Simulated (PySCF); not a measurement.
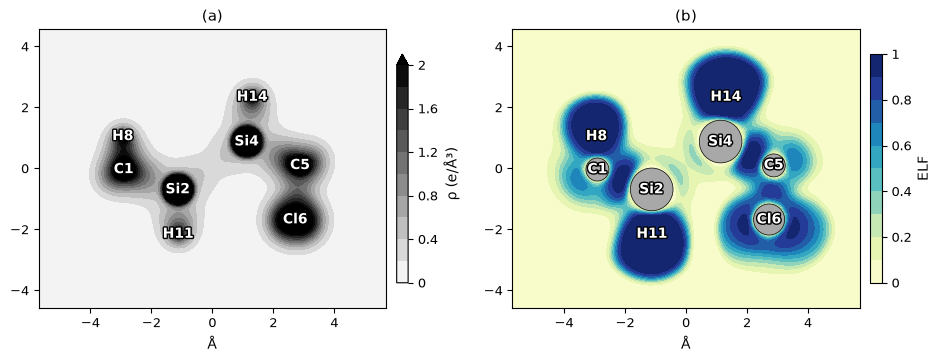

C4H11ClSi2. (a) electron density; (b) electron localisation function on the plane of atoms Si2, C1 and H8. Grey discs cover the atomic cores in the ELF map.

Geometry: GFN2-xTB.

Computed with PBE0/def2-SVPD, SCF density, gas phase (PySCF 2.14.0).

```xyz
18

C     2.8935   -0.0760   -0.0718
Si    1.1793    0.5602   -0.5725
C     0.0596   -0.7818   -1.3821
Si   -1.2052   -0.6642    0.0478
C    -2.8724    0.0818   -0.5150
Cl   -2.5664    1.5850   -1.4200
C    -0.0693    0.6210    0.8934
H     2.8190   -0.9980    0.4963
H     3.4143    0.6507    0.5426
H     3.5097   -0.2715   -0.9430
H     1.2824    1.8056   -1.3409
H     0.5255   -1.7571   -1.4890
H    -0.3323   -0.5129   -2.3585
H    -1.5217   -1.8921    0.7895
H    -3.5168    0.3447    0.3191
H    -3.4223   -0.5772   -1.1812
H     0.3392    0.2964    1.8460
H    -0.5249    1.5917    1.0632
```

Question: Read the bonding off the picture.

Answer: The plane passes through C, Si, Cl and H nuclei. C–Cl (1.78 Å): ρ at the midpoint is about 1.3 e/Å³; the ELF peaks at about 0.90 between the atoms: a shared electron pair. C–Si (1.90 Å): ρ at the midpoint is about 0.93 e/Å³; the ELF peaks at about 0.95 between the atoms: localised, covalent bonding. C–H (1.09 Å): ρ is about 1.9 e/Å³ halfway; the ELF climbs to about 1 towards the hydrogen, as it does in any bond to H; a covalent bond by its length. Si–H (1.47 Å): ρ is about 0.79 e/Å³ halfway; the ELF climbs to about 1 towards the hydrogen. The ELF also peaks beside Cl6, away from the bonds: lone-pair regions.

Time and hardware: the TDDFT PBE0/def2-SVPD run behind this (18 atoms in its input) took 78 s of wall time on one thread of Intel Xeon at 2.7 GHz, with a peak memory of 0.98 GiB. The host was shared with other jobs.
